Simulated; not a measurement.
# Layer-resolved density of states of YI₃ bilayer

The density of states of YI₃ bilayer, projected onto the atoms of each layer (PBE-D3(BJ), 6 × 6 k-points in the plane). Symbols along the top name the layers, the dashed line is the valence edge. The brightest or darkest 1 % of values share one colour.

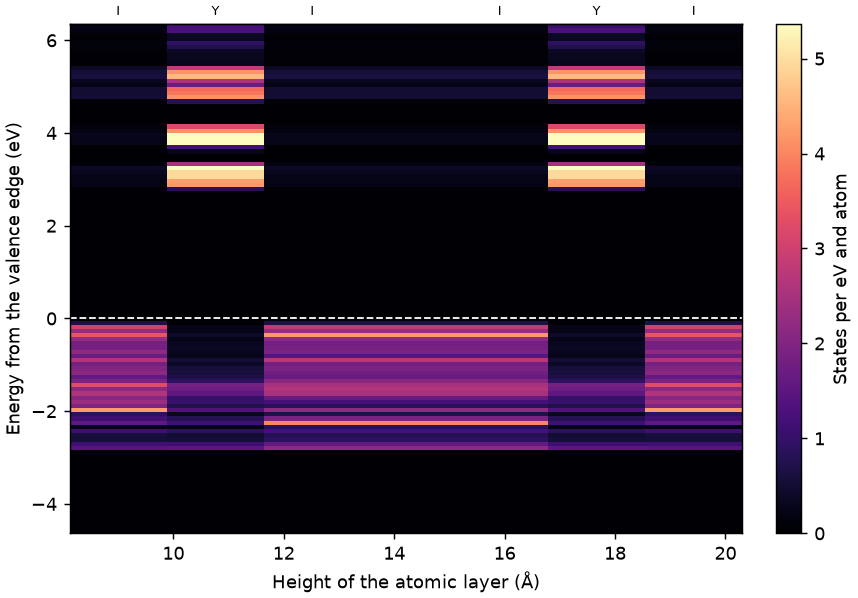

On this mesh of k-points the gap is 2.79 eV, and no layer has states in it. In the top 1 eV of the valence band the I layers at 9.0, 12.5, 15.9 and 19.4 Å have the most states per atom (1.98 per eV), in the lowest 1 eV of the conduction band the Y layers at 10.8 and 17.7 Å (3.02). Spin–orbit coupling is left out. Whether such a sheet can be made isn't tested here.

Unless a measurement is named, the values are calculated.

Run time: 3.5 min on 4 threads of Intel Xeon Platinum 8259CL at 2.50GHz (Skylake/Cascade Lake), shared host (SCF, bands and DOS, PBE-D3(BJ), YI3, 16 atoms, k-mesh 6×6×1, cutoff 420 eV).
